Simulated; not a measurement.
A series of runs on BiTeBr (2H monolayer (Janus)).

The cell holds 3 atoms: 1 Bi, 1 Te and 1 Br. Its edges and angles: a = 4.228 Å, b = 4.228 Å, c = 30.900 Å, α = 90.0°, β = 90.0°, γ = 120.0°. Vacuum lies along c.

```xyz
3
Lattice="4.2284 0.0000 0.0000 -2.1142 3.6619 0.0000 0.0000 0.0000 30.9000" Properties=species:S:1:pos:R:3
Bi    0.0000    2.4413   15.5279
Te    2.1142    1.2206   17.3754
Br    2.1142    1.2206   13.5246
```

The structure was relaxed with PBE. The runs that relaxed it are not among those shown. Spin-orbit coupling is left out unless a run names it. PAW set soft_2, made with PBE.

G0W0 on PBE, 6×6×1 mesh, default PAW files, bands and screening cutoff raised together. Program: an electronic-structure code.

```csv
run,1000 / bands,G0W0 gap (eV)
"1187 bands, 105 eV",0.8425,2.802
"314 bands, 42 eV",3.185,2.679
"123 bands, 21 eV",8.13,2.597
```

Question: Fit the values against 1000 / bands by a straight line and predict the withheld run, 655 bands, 70 eV (1000 / bands = 1.527). How good is the prediction?

Least squares: the means are x = 4.052 and y = 2.693 eV; Σ(x − x̄)(y − ȳ) = -0.726 and Σ(x − x̄)² = 27.68, so the slope is -0.02622.

G0W0: 2.799 −0.0262 x eV, with an r.m.s. residual of 0.026 eV. It predicts 2.759 eV; the run gave 2.768 eV, a miss of +0.009 eV, 4 % of the range of the series. The prediction is good.

With all rows in place the slope between neighbours lies between -0.05366 and -0.01642, so the series is no line and its intercept is not to be trusted; the two rows nearest to it give 2.844 eV.

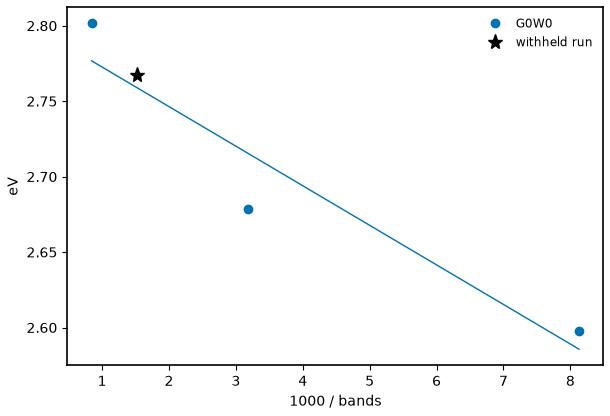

The fit and the withheld run.

Limits: not at the basis limit; coarse mesh for a sheet; no spin-orbit coupling.

Measured cost of this study's runs, whether or not they are used above (G0W0, PBE, BiTeBr, 3 atoms, k-mesh 6×6×1, cutoff 420 eV, contour deformation), all on 8 threads of Arm Neoverse V2, shared host:

| empty bands | screening cutoff | wall time |
| --- | --- | --- |
| 636 | 70 eV | 4.7 min |
| 104 | 21 eV | 16 s |
| 295 | 42 eV | 61 s |
| 1168 | 105 eV | 24 min |

[Paths, hosts, dates, memory and timing lines, banners, echoed tables and standing remarks are left out of the program output.]

[Logs are printed without paths, hosts, clocks, repeated set-up lines and the standing remarks that a program may print on its own settings, such as how far it seeks lower states.]

[Runs of the session that timed out or met a known fault of the program may be left out.]

[Cells called generated may have been cut or substituted from an entry of the Crystallography Open Database or the Materials Project.]

[Hosts, paths, dates, database ids (printed as entryN), source tags and the programs' standing remarks are cut or masked in the printed files.]
